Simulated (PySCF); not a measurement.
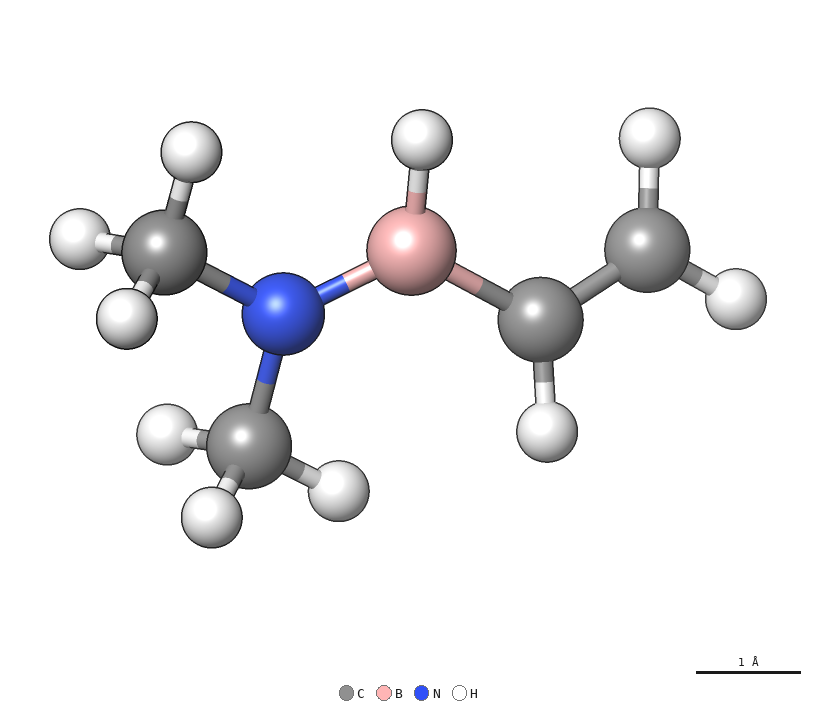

The picture shows a molecular structure as a ball-and-stick model. Every bond is drawn as one stick, whatever its order.

The geometry was computed by an optimisation with GFN2-xTB. No frequency run is at hand to confirm it as a minimum.

Which formula does it have?

C₄H₁₀BN, 16 atoms: 4 carbon, 10 hydrogen, 1 boron and 1 nitrogen.

What is its SMILES?

C=CBN(C)C

More results for the same structure follow; atom numbers are the same in all pictures, views and colours differ.

## Geometry

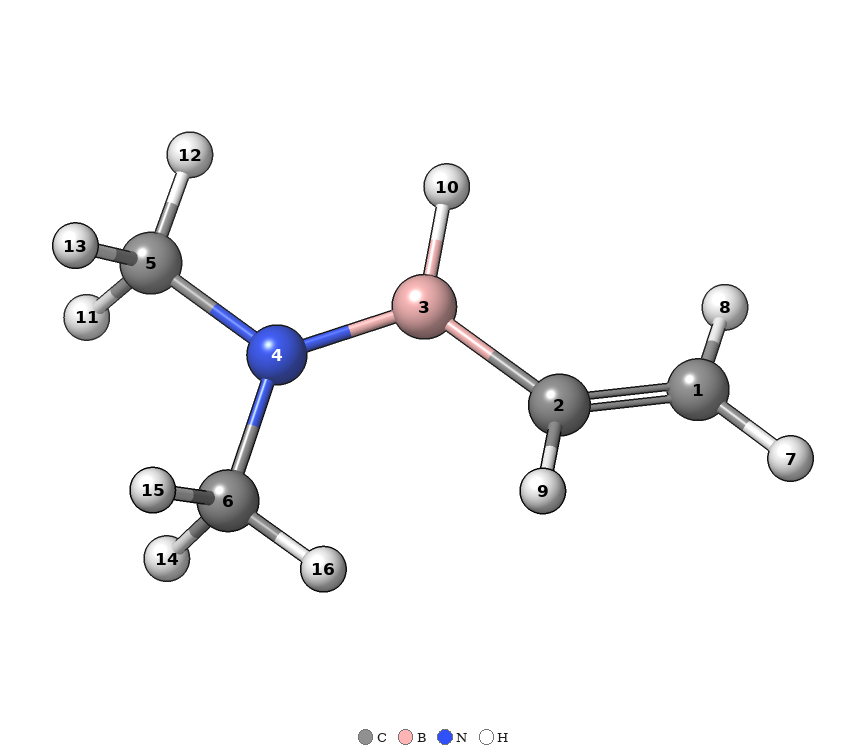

Atoms carry their numbers in the input. No frequency run is at hand to confirm it as a minimum.

What are the angles C1–C2–B3, C2–C1–H7, C2–C1–H8, C2–B3–H10, B3–C2–H9, B3–N4–C5, B3–N4–C6, N4–B3–H10, N4–C5–H11, N4–C5–H12, N4–C6–H15, N4–C6–H16?

```
    angle  degrees
 C1–C2–B3    123.8
 C2–C1–H7    123.0
 C2–C1–H8    121.4
C2–B3–H10    119.4
 B3–C2–H9    119.9
 B3–N4–C5    123.2
 B3–N4–C6    125.7
N4–B3–H10    117.8
N4–C5–H11    110.7
N4–C5–H12    110.1
N4–C6–H15    110.6
N4–C6–H16    110.5
```

## NMR shielding

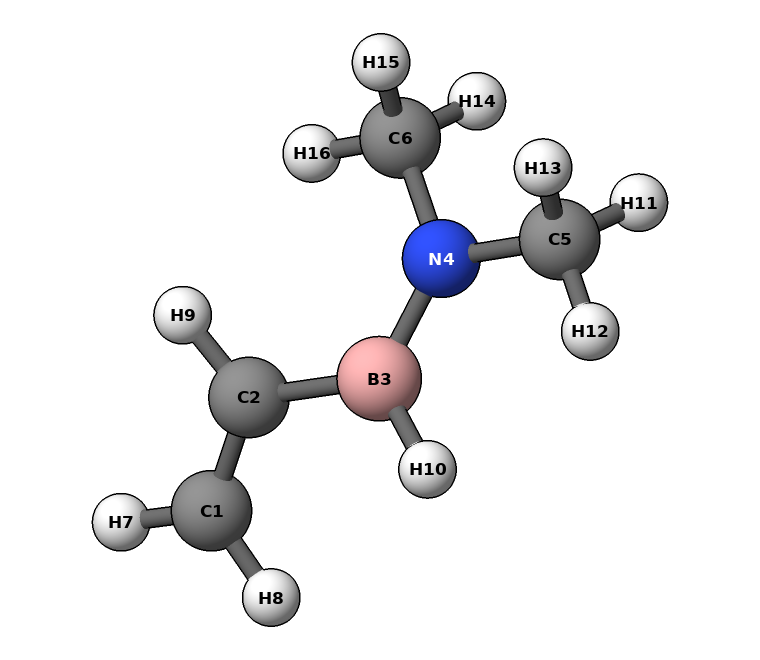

No frequency run is at hand to confirm it as a minimum. Properties computed with GIAO PBE0/pcSseg-1 NMR shielding, non-relativistic, gas phase (PySCF 2.14.0). Principal shieldings σ11 ≤ σ22 ≤ σ33, span Ω = σ33 − σ11, skew κ = 3(σiso − σ22)/Ω.

Give the shielding tensors of the B atoms.

```
atom   σ11   σ22    σ33  σiso     Ω     κ
  B3  34.8  60.0  100.7  65.2  66.0  0.24
```

Shieldings and span in ppm.

## Bond orders

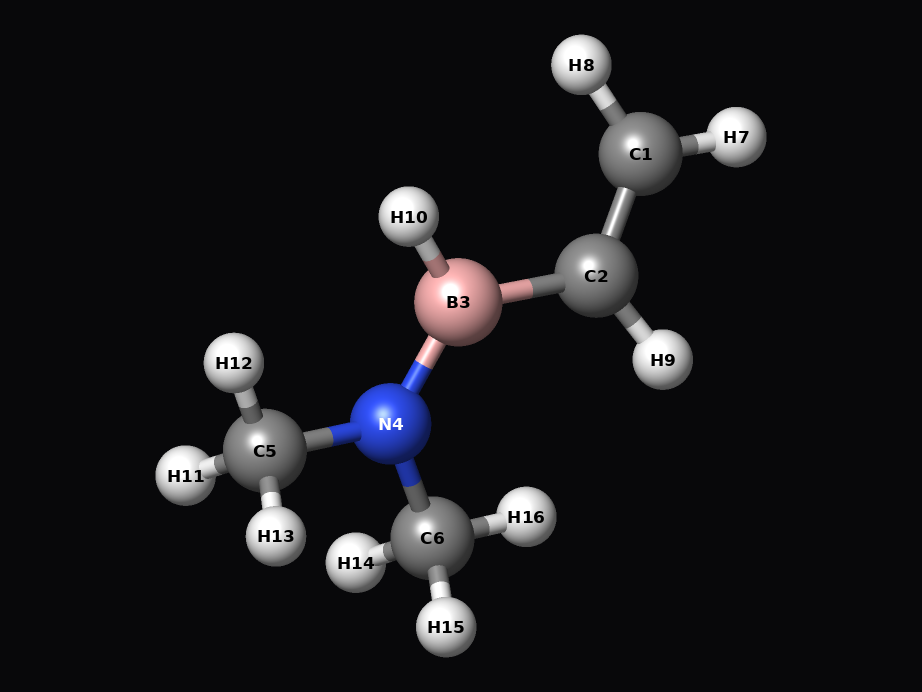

Every bond is drawn as one stick. No frequency run is at hand to confirm it as a minimum. Method: PBE0/pcSseg-1 (PySCF 2.14.0).

List the Mayer bond orders of C1–C2, C2–B3, B3–N4, N4–C5, N4–C6 (bonds between heavy atoms, one of each equivalent set).

```
 bond  Mayer order  length (Å)
C1–C2         1.99       1.328
C2–B3         0.95       1.562
B3–N4         1.30       1.385
N4–C5         0.96       1.445
N4–C6         0.96       1.444
```

## Electronic properties

No frequency run is at hand to confirm it as a minimum. Level of theory: PBE0/pcSseg-1, gas phase (PySCF 2.14.0).

Give the HOMO energy (Kohn–Sham orbital) at this level.

−6.97 eV.

What is the HOMO–LUMO gap?

6.49 eV.

Estimate the dipole moment.

1.82 D.

## Quadrupole coupling

No frequency run is at hand to confirm it as a minimum. Electric field gradients from the ground-state density, PBE0/pcSseg-1 (PySCF 2.14.0), non-relativistic apart from any core potentials.

Give the largest field-gradient component, the quadrupole coupling constant and the asymmetry for 11B at B3 (Q = 40.59 mb), 14N at N4 (Q = 20.44 mb), 2H at H7 (Q = 2.86 mb), 2H at H8 (Q = 2.86 mb), 2H at H9 (Q = 2.86 mb), 2H at H10 (Q = 2.86 mb).

```tsv
atom	V_zz (a.u.)	e²qQ/h (MHz)	η
B3	0.385	3.68	0.13
N4	−0.658	−3.16	0.83
H7	0.331	0.222	0.04
H8	0.333	0.224	0.04
H9	0.322	0.216	0.04
H10	0.238	0.160	0.02
```

The geometry is semi-empirical. Around B such bond lengths and angles can be off by a tenth of an ångström or more and by several degrees, and values that hang on the shape move with them.

The PBE0/pcSseg-1 NMR shielding run behind this (16 atoms in its input) needed 25 s on one thread (processor not recorded).
